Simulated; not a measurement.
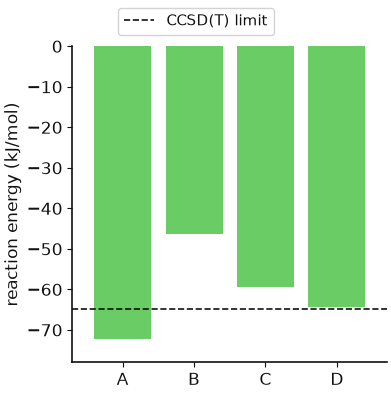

Electronic reaction energy of BSiNH₅Cl (B[SiH](N)Cl) + SiH₄O (O[SiH3]) → BSi₂H₆OCl (B[SiH](Cl)O[SiH3]) + NH₃ (N) (SMILES in brackets) at several levels (functionals in def2-TZVPP unless a basis is named), isolated molecules at PBE0-D4 triple-zeta geometries, minima by their frequencies, no zero-point or thermal terms. The line is frozen-core CCSD(T) at the basis limit (MP2 extrapolated from triple and quadruple zeta, plus CCSD(T) less MP2 in a smaller set). The distance of CCSD/def2-TZVPP and MP2/def2-TZVPP to the limit includes basis error.

**The letters stand for B3LYP-D4, CCSD/def2-TZVPP, HSE06-D4 and MP2/def2-TZVPP. Which is which?**

A: CCSD/def2-TZVPP (−72.2 kJ/mol); B: HSE06-D4 (−46.3 kJ/mol); C: MP2/def2-TZVPP (−59.3 kJ/mol); D: B3LYP-D4 (−64.4 kJ/mol).

Caveats: one conformer of each flexible molecule.
